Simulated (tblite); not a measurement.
Run report: C₂H₆GaN, geometry relaxation

C₂H₆GaN, SMILES [GaH2][N]1CC1, computed with GFN2-xTB geometry optimisation, gas phase (tblite 0.8.0).

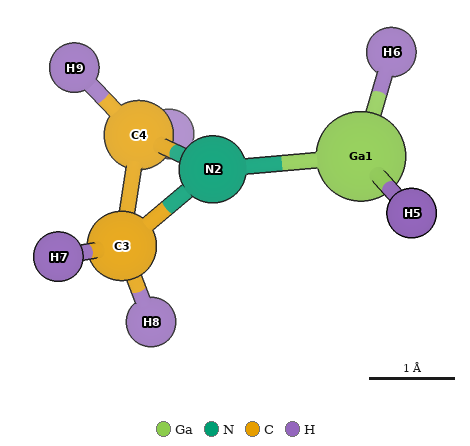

**Figure 1.** The input geometry (ball-and-stick view, seen at a tilt; atoms are numbered from 1 in the order of the input). Sticks mark near contacts.

### Summary

| quantity | value |
| --- | --- |
| outcome | converged |
| total energy | −310.4531 eV |
| hardware | 1 CPU thread, shared host |
| peak memory | 0.18 GiB |

### The input
```
{"job": {"xc": "GFN2-xTB", "basis": "xTB", "kind": "relax"}, "charge": 0, "multiplicity": 1}
Ga     1.762800    -0.510300     0.160800
N      0.056600    -0.273700     0.537100
C     -1.245300    -0.414100    -0.072000
C     -0.618200     0.931000     0.161600
H      2.087500    -2.042800     0.667800
H      2.515700     0.825000     0.214200
H     -2.006800    -0.830000     0.599600
H     -1.203300    -0.782400    -1.115100
H     -1.081300     1.570500     0.952400
H     -0.258800     1.531500    -0.690700
```

The first line tells a small driver script what to run in tblite; the rest is the geometry in Å.

Launch command:
```bash
OMP_NUM_THREADS=1 python <driver script> task.json out
```

### Log
```
step      E/eV     max force
  0    -309.98774    1.700
  1    -310.09241    1.134
  2    -310.17802    0.533
  3    -310.20215    0.545
  4    -310.23639    0.609
  5    -310.27929    0.685
  6    -310.31718    0.730
  7    -310.34190    0.584
  8    -310.36289    0.359
  9    -310.37653    0.385
 10    -310.38367    0.236
 11    -310.38677    0.147
 12    -310.38879    0.130
 13    -310.39118    0.180
 14    -310.39382    0.189
 15    -310.39634    0.123
 16    -310.39852    0.141
 17    -310.40036    0.148
 18    -310.40184    0.114
 19    -310.40289    0.087
 20    -310.40366    0.069
 21    -310.40449    0.110
 22    -310.40584    0.164
 23    -310.40826    0.205
 24    -310.41213    0.217
 25    -310.41680    0.226
 26    -310.42158    0.189
 27    -310.42525    0.169
 28    -310.42834    0.166
 29    -310.43272    0.177
 30    -310.43713    0.176
 31    -310.43969    0.128
 32    -310.44035    0.154
 33    -310.44167    0.101
 34    -310.44261    0.098
 35    -310.44392    0.067
 36    -310.44473    0.060
 37    -310.44537    0.058
 38    -310.44575    0.053
 39    -310.44619    0.051
 40    -310.44649    0.048
 41    -310.44673    0.038
 42    -310.44690    0.038
 43    -310.44706    0.038
 44    -310.44726    0.041
 45    -310.44752    0.043
 46    -310.44781    0.055
 47    -310.44806    0.043
 48    -310.44825    0.045
 49    -310.44844    0.046
 50    -310.44868    0.047
 51    -310.44904    0.068
 52    -310.44955    0.080
 53    -310.45021    0.077
 54    -310.45099    0.105
 55    -310.45177    0.106
 56    -310.45233    0.076
 57    -310.45266    0.039
 58    -310.45282    0.024
 59    -310.45288    0.022
 60    -310.45292    0.019
 61    -310.45296    0.014
 62    -310.45300    0.012
 63    -310.45302    0.011
 64    -310.45303    0.009
 65    -310.45304    0.008
 66    -310.45305    0.007
 67    -310.45305    0.005
 68    -310.45305    0.005
 69    -310.45305    0.004
 70    -310.45306    0.004
 71    -310.45306    0.004
 72    -310.45306    0.005
 73    -310.45307    0.006
 74    -310.45307    0.005
 75    -310.45307    0.005
 76    -310.45308    0.005
 77    -310.45308    0.005
 78    -310.45309    0.006
 79    -310.45310    0.009
 80    -310.45310    0.009
 81    -310.45311    0.007
 82    -310.45312    0.006
 83    -310.45313    0.006
 84    -310.45313    0.005
 85    -310.45313    0.003
 86    -310.45313    0.002
```

### Trajectory as extended XYZ (Å, eV, eV/Å), 12 frames, from step=0 to step=86
```
10
Properties=species:S:1:pos:R:3:forces:R:3 step=0 energy=-309.98774
Ga    1.7628   -0.5103    0.1608    0.9640  -1.2520   0.6280
N     0.0566   -0.2737    0.5371   -0.7720   0.2080   0.0410
C    -1.2453   -0.4141   -0.0720    0.6550   0.2800  -0.3820
C    -0.6182    0.9310    0.1616   -1.4620   0.4020   0.2310
H     2.0875   -2.0428    0.6678    0.3120   0.7370  -0.3770
H     2.5157    0.8250    0.2142    0.3930   0.0310  -0.1030
H    -2.0068   -0.8300    0.5996    0.1120   0.4140  -0.4990
H    -1.2033   -0.7824   -1.1151   -0.5310   0.0560   0.6570
H    -1.0813    1.5705    0.9524    0.5080  -0.5710  -0.4340
H    -0.2588    1.5315   -0.6907   -0.1780  -0.3050   0.2370
10
Properties=species:S:1:pos:R:3:forces:R:3 step=7 energy=-310.34190
Ga    1.8172   -0.5539    0.3652   -0.0230  -0.1130   0.0290
N     0.0559   -0.2153    0.5042   -0.3800  -0.4370  -0.0730
C    -1.2435   -0.4069   -0.0970   -0.1680   0.1720  -0.0310
C    -0.7133    0.9509    0.1486    0.0290   0.1010  -0.0030
H     2.2695   -2.0031    0.6049    0.1640  -0.0330   0.0170
H     2.6474    0.7230    0.1795    0.2730   0.0480   0.0300
H    -2.0608   -0.7441    0.5316    0.1120  -0.0910   0.2020
H    -1.3273   -0.8048   -1.1126    0.2050   0.2020   0.1800
H    -1.0964    1.5401    0.9866   -0.0290  -0.1120  -0.3020
H    -0.3399    1.5188   -0.6953   -0.1820   0.2630  -0.0490
10
Properties=species:S:1:pos:R:3:forces:R:3 step=15 energy=-310.39634
Ga    1.8135   -0.5717    0.3908    0.0090   0.0460  -0.0620
N     0.0346   -0.2283    0.4768   -0.0530  -0.0710  -0.0720
C    -1.2795   -0.3977   -0.0969    0.0650   0.0770  -0.0250
C    -0.7300    0.9516    0.1309   -0.0050   0.1010   0.0650
H     2.3669   -1.9965    0.6111   -0.0040  -0.0570   0.0400
H     2.7382    0.6657    0.2034    0.0220  -0.0160   0.0540
H    -2.0665   -0.7482    0.5673    0.0980  -0.0360  -0.0650
H    -1.3468   -0.7638   -1.1191   -0.0530  -0.0320   0.1000
H    -1.1179    1.5349    0.9590   -0.0330   0.0130   0.0510
H    -0.4037    1.5587   -0.7078   -0.0460  -0.0250  -0.0850
10
Properties=species:S:1:pos:R:3:forces:R:3 step=23 energy=-310.40826
Ga    1.8289   -0.5837    0.3595   -0.0030   0.1540   0.0360
N     0.0531   -0.2024    0.4267   -0.0550  -0.1100  -0.1150
C    -1.2827   -0.3854   -0.1014    0.1610  -0.1210   0.0400
C    -0.7416    0.9672    0.1260   -0.1190   0.0420  -0.0140
H     2.3642   -2.0082    0.6400   -0.0490  -0.0440  -0.0090
H     2.7911    0.6461    0.2624   -0.0450  -0.0740   0.0180
H    -2.0279   -0.7786    0.5843    0.0450   0.0360   0.0140
H    -1.3889   -0.7594   -1.1187    0.0270   0.0750   0.0870
H    -1.1154    1.5394    0.9717    0.0440  -0.0250  -0.0330
H    -0.4719    1.5697   -0.7349   -0.0070   0.0670  -0.0220
10
Properties=species:S:1:pos:R:3:forces:R:3 step=31 energy=-310.43969
Ga    1.8675   -0.5563    0.4020   -0.0570  -0.0290   0.0460
N     0.1422   -0.1206    0.1788   -0.0180   0.0430   0.0400
C    -1.2427   -0.3995   -0.1024    0.0020  -0.0450  -0.0430
C    -0.7786    0.9867    0.0715   -0.0280   0.0870   0.0510
H     2.2096   -2.0329    0.6679    0.0210  -0.0800  -0.0310
H     2.9007    0.5865    0.4276    0.0120   0.0530  -0.0040
H    -1.8512   -0.8475    0.6736    0.0420  -0.0660   0.1010
H    -1.4858   -0.7452   -1.0991   -0.0220  -0.0430  -0.1070
H    -1.0402    1.5005    0.9915    0.0180   0.0510  -0.0080
H    -0.7125    1.6330   -0.7957    0.0300   0.0290  -0.0450
10
Properties=species:S:1:pos:R:3:forces:R:3 step=39 energy=-310.44619
Ga    1.8572   -0.5569    0.4417   -0.0070  -0.0240   0.0020
N     0.1599   -0.0801    0.1120   -0.0050   0.0170   0.0080
C    -1.2290   -0.4007   -0.1051    0.0490  -0.0120   0.0070
C    -0.7967    1.0000    0.0576    0.0330   0.0310   0.0080
H     2.1726   -2.0543    0.6519    0.0040  -0.0130  -0.0260
H     2.9149    0.5678    0.4728   -0.0050   0.0120   0.0120
H    -1.7644   -0.8833    0.7051   -0.0410  -0.0040   0.0130
H    -1.5117   -0.7477   -1.0942    0.0090  -0.0150   0.0030
H    -1.0244    1.5134    0.9876   -0.0070   0.0070  -0.0330
H    -0.7695    1.6466   -0.8137   -0.0300   0.0020   0.0060
10
Properties=species:S:1:pos:R:3:forces:R:3 step=46 energy=-310.44781
Ga    1.8557   -0.5677    0.4484    0.0200   0.0350  -0.0160
N     0.1628   -0.0741    0.1296   -0.0430   0.0320  -0.0100
C    -1.2217   -0.4011   -0.0983   -0.0220   0.0100   0.0100
C    -0.7956    1.0039    0.0562    0.0030   0.0060  -0.0030
H     2.1796   -2.0663    0.6240   -0.0040  -0.0160  -0.0150
H     2.8992    0.5702    0.4788    0.0160  -0.0080   0.0250
H    -1.7711   -0.8770    0.7082    0.0030   0.0090  -0.0050
H    -1.4930   -0.7557   -1.0887    0.0070  -0.0100   0.0200
H    -1.0336    1.5276    0.9781   -0.0010  -0.0220  -0.0260
H    -0.7734    1.6449   -0.8207    0.0190  -0.0360   0.0200
10
Properties=species:S:1:pos:R:3:forces:R:3 step=54 energy=-310.45099
Ga    1.8556   -0.5607    0.4430    0.1040   0.0050   0.0110
N     0.1700   -0.0421    0.1318   -0.0040  -0.0290   0.0280
C    -1.2086   -0.4035   -0.0803   -0.0590   0.0080   0.0080
C    -0.8089    1.0117    0.0384    0.0110   0.0020  -0.0120
H     2.1547   -2.0783    0.5301   -0.0210   0.0460  -0.0130
H     2.9287    0.5507    0.5712   -0.0370  -0.0430   0.0020
H    -1.7519   -0.8584    0.7420    0.0250  -0.0380   0.0050
H    -1.4764   -0.7913   -1.0575   -0.0170  -0.0100  -0.0170
H    -1.0540    1.5468    0.9497   -0.0160   0.0340   0.0080
H    -0.8003    1.6297   -0.8526    0.0140   0.0250  -0.0220
10
Properties=species:S:1:pos:R:3:forces:R:3 step=62 energy=-310.45300
Ga    1.8617   -0.5558    0.4301    0.0070  -0.0090   0.0040
N     0.1649   -0.0389    0.1735   -0.0010  -0.0100  -0.0060
C    -1.2097   -0.4044   -0.0662   -0.0070   0.0010   0.0060
C    -0.8105    1.0133    0.0328    0.0000  -0.0050  -0.0010
H     2.1488   -2.0736    0.4620   -0.0040   0.0070  -0.0030
H     2.9304    0.5435    0.6130    0.0000   0.0050   0.0010
H    -1.7618   -0.8507    0.7554    0.0040   0.0020  -0.0040
H    -1.4597   -0.8137   -1.0401    0.0020   0.0080  -0.0010
H    -1.0786    1.5698    0.9252   -0.0020   0.0100   0.0050
H    -0.7767    1.6151   -0.8701   -0.0010  -0.0090  -0.0020
10
Properties=species:S:1:pos:R:3:forces:R:3 step=70 energy=-310.45306
Ga    1.8622   -0.5555    0.4322    0.0010  -0.0020   0.0000
N     0.1651   -0.0401    0.1729   -0.0020  -0.0010  -0.0010
C    -1.2100   -0.4046   -0.0654   -0.0020   0.0010   0.0020
C    -0.8100    1.0127    0.0332    0.0000   0.0000  -0.0030
H     2.1475   -2.0732    0.4592    0.0010   0.0020  -0.0010
H     2.9307    0.5447    0.6147   -0.0030   0.0000   0.0020
H    -1.7613   -0.8516    0.7560    0.0010   0.0000  -0.0020
H    -1.4606   -0.8115   -1.0402   -0.0010   0.0000   0.0020
H    -1.0775    1.5717    0.9245    0.0030  -0.0010   0.0010
H    -0.7771    1.6120   -0.8713    0.0000   0.0000  -0.0010
10
Properties=species:S:1:pos:R:3:forces:R:3 step=78 energy=-310.45309
Ga    1.8616   -0.5557    0.4324    0.0020   0.0000   0.0010
N     0.1647   -0.0419    0.1701    0.0010  -0.0050   0.0020
C    -1.2114   -0.4045   -0.0644   -0.0020   0.0010  -0.0010
C    -0.8090    1.0123    0.0320    0.0040  -0.0020  -0.0020
H     2.1509   -2.0721    0.4540    0.0010  -0.0040   0.0000
H     2.9266    0.5462    0.6221    0.0000   0.0030   0.0010
H    -1.7621   -0.8509    0.7578    0.0050   0.0040   0.0010
H    -1.4639   -0.8120   -1.0384   -0.0040   0.0010   0.0000
H    -1.0714    1.5731    0.9237   -0.0050  -0.0020  -0.0030
H    -0.7771    1.6102   -0.8736   -0.0010   0.0020   0.0020
10
Properties=species:S:1:pos:R:3:forces:R:3 step=86 energy=-310.45313
Ga    1.8616   -0.5569    0.4332   -0.0020  -0.0010  -0.0010
N     0.1636   -0.0479    0.1669    0.0010   0.0000   0.0010
C    -1.2145   -0.4041   -0.0644    0.0010  -0.0010   0.0000
C    -0.8058    1.0109    0.0307    0.0000   0.0000   0.0000
H     2.1603   -2.0720    0.4502    0.0000   0.0000   0.0000
H     2.9193    0.5511    0.6282    0.0010   0.0010   0.0000
H    -1.7645   -0.8472    0.7600    0.0000   0.0000   0.0000
H    -1.4719   -0.8107   -1.0374   -0.0010  -0.0010  -0.0010
H    -1.0656    1.5724    0.9227    0.0000   0.0010   0.0010
H    -0.7734    1.6089   -0.8747    0.0000   0.0000   0.0000
```

Run time: the GFN2-xTB geometry optimisation behind this (10 atoms in its input) needed 0.15 s (wall time) on one thread of AMD EPYC 9R45. The machine was shared with other jobs.
